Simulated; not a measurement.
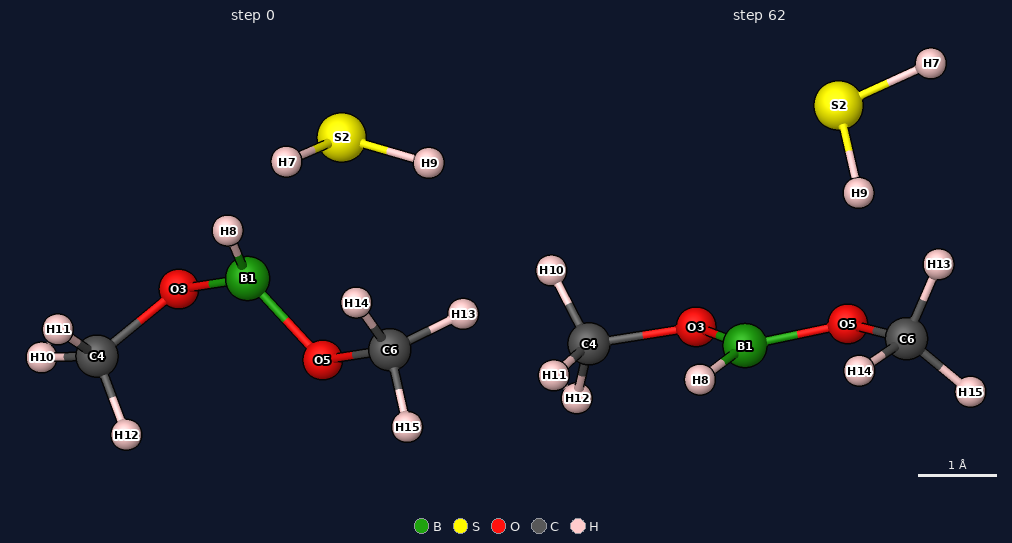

The structure of C₂H₉BO₂S (started from a transition state, displaced along its imaginary mode) before (left) and after (right) a relaxation, at one scale.

A ball-and-stick model, seen at a tilt.

The calculation used RKS PBE0-D4/def2-TZVP.

Input file:
```yaml
crystal:
  periodic: [false, false, false]
  atoms:
    - {symbol: B, position_ang: [0.238624, -0.068821, -0.279715]}
    - {symbol: S, position_ang: [2.000873, -1.527887, 0.352868]}
    - {symbol: O, position_ang: [-0.077349, -0.767335, -1.480599]}
    - {symbol: C, position_ang: [-0.952020, 0.023331, -2.254641]}
    - {symbol: O, position_ang: [-0.728827, -0.169229, 0.780624]}
    - {symbol: C, position_ang: [-0.418192, 0.528714, 1.957415]}
    - {symbol: H, position_ang: [1.770797, -0.301785, 0.074441]}
    - {symbol: H, position_ang: [0.937071, 0.762211, -0.279265]}
    - {symbol: H, position_ang: [1.818678, -1.285880, 1.661539]}
    - {symbol: H, position_ang: [-1.105895, -0.480172, -3.206452]}
    - {symbol: H, position_ang: [-0.531179, 1.021291, -2.438772]}
    - {symbol: H, position_ang: [-1.915431, 0.136894, -1.746601]}
    - {symbol: H, position_ang: [0.056246, -0.146107, 2.683694]}
    - {symbol: H, position_ang: [0.254336, 1.381471, 1.781029]}
    - {symbol: H, position_ang: [-1.347832, 0.893305, 2.394536]}
basis:
  gaussian: {orbitals: def2-TZVP}
hamiltonian: {xc: pbe0, dispersion: d4}
relax: {f_tol: 0.005, max_steps: 200}
```

Launched with:
```bash
dft run in.yaml --threads 2 --pin off --events-out ev --progress --plain --max-ram 32768MiB --backend cuda --devices 0, --max-vram 18GiB
```

**Describe what moved and what it gained.**

Over 57 accepted moves (62 points after the start) the energy falls by 1.749 eV. The largest force component goes from 5.4 to 0.004 eV/Å. The line search rejected the trial steps at points 11, 26, 32, 33, 36 of the run, counted from 0. The atom that moves furthest after the best rigid fit is H7 (2.64 Å). Largest moves by element: H 2.64 Å, B 1.00 Å, S 0.87 Å, O 0.67 Å, C 0.49 Å. Some distances before and after: B1–H7 1.590 → 4.745 Å, B1–S2 2.374 → 3.975 Å, B1–H8 1.086 → 1.204 Å, B1–O5 1.439 → 1.355 Å. Among the angles between lasting bonds that change: B1–O3–C4 109.0° → 121.9°, B1–O5–C6 115.8° → 121.7°, O5–B1–H8 119.1° → 121.4°. Among other motions, groups turn about B1–O3 by about 90°, O3–C4 by about 55°, O5–C6 by about 25°. The run took about 170 s of wall time on a shared GPU.
